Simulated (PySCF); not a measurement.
C5H11FSi

```xyz
18

C    -3.0445    0.3553   -0.1254
C    -1.9277   -0.3017    0.6866
C    -0.6293   -0.2738   -0.0563
C     0.4451    0.3943    0.3293
C     1.7430    0.4202   -0.4040
Si    3.1193   -0.4801    0.5509
F     4.4692   -0.3494   -0.3251
H    -3.9845    0.3207    0.4208
H    -3.1782   -0.1569   -1.0759
H    -2.7991    1.3954   -0.3279
H    -1.8184    0.2142    1.6426
H    -2.2018   -1.3405    0.8919
H    -0.6111   -0.8369   -0.9812
H     0.4221    0.9590    1.2530
H     1.6185   -0.0325   -1.3899
H     2.0458    1.4588   -0.5620
H     2.8816   -1.9110    0.6615
H     3.4410    0.1713    1.8127
```

Geometry: GFN2-xTB.

All numbers below come from PySCF 2.14.0, CAM-B3LYP/def2-SVPD, SCF density, gas phase.

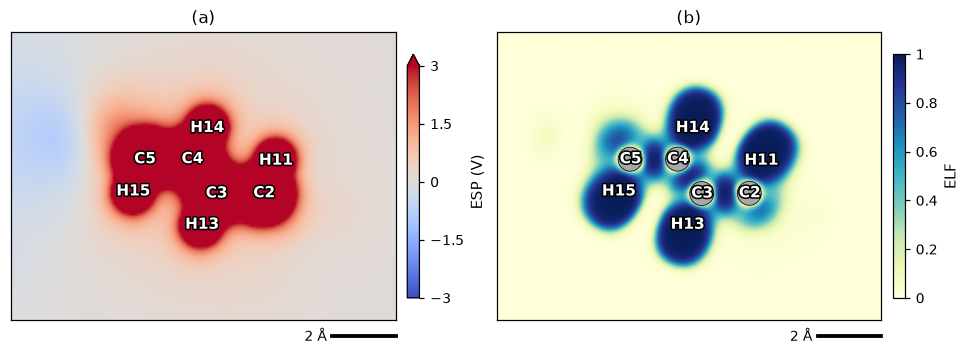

Figure 1. (a) electrostatic potential; (b) electron localisation function on the plane of atoms C4, C3 and H13. Grey discs cover the atomic cores in the ELF map.

**Interpret the plot.**

The section cuts through C and H sites. C–C (1.32 Å): the ELF peaks at about 0.95 between the atoms: a multiple bond. C–H (1.08 Å): the ELF climbs to about 1 towards the hydrogen, as it does in any bond to H: an ordinary covalent bond to hydrogen. C–C (1.49 Å): the ELF peaks at about 0.95 between the atoms (localised, covalent bonding). In this plane, outside the dense part of the molecule, the potential is most negative (−0.8 V) near F7, which lies off the plane.

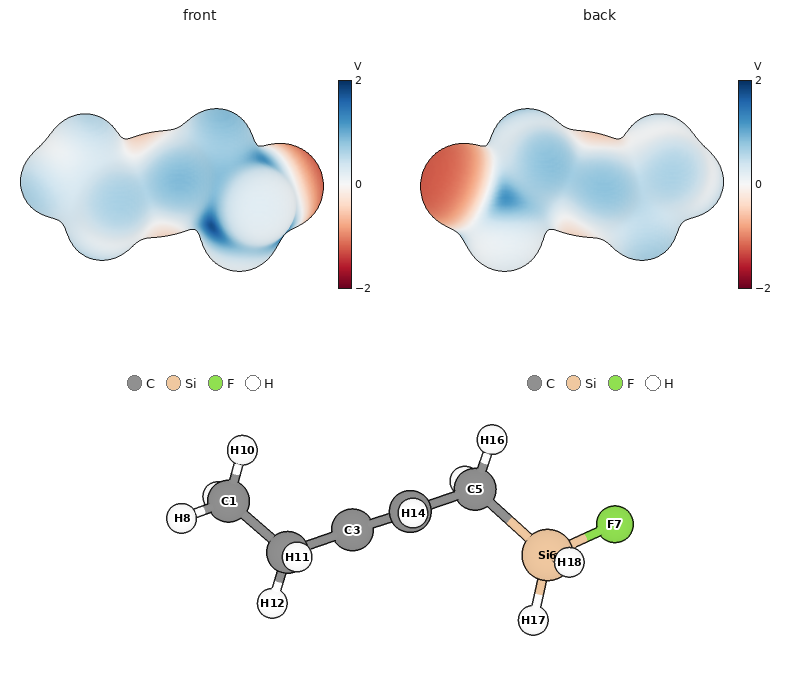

Figure 2. The molecular electrostatic potential painted on the density surface at 0.002 e/bohr³, seen from the front and from behind; red is negative and blue positive. The bare structure is drawn below in the same view.

**Describe the electrostatic potential map.**

The most negative region (about −1.2 V) lies over F7, the most positive (about +1.4 V) over Si6.

The TDDFT CAM-B3LYP/def2-SVPD run behind this (18 atoms in its input) took 2 min on one thread of Arm Neoverse N1, with a peak memory of 1.1 GiB. The host was shared with other jobs, which can slow a run.
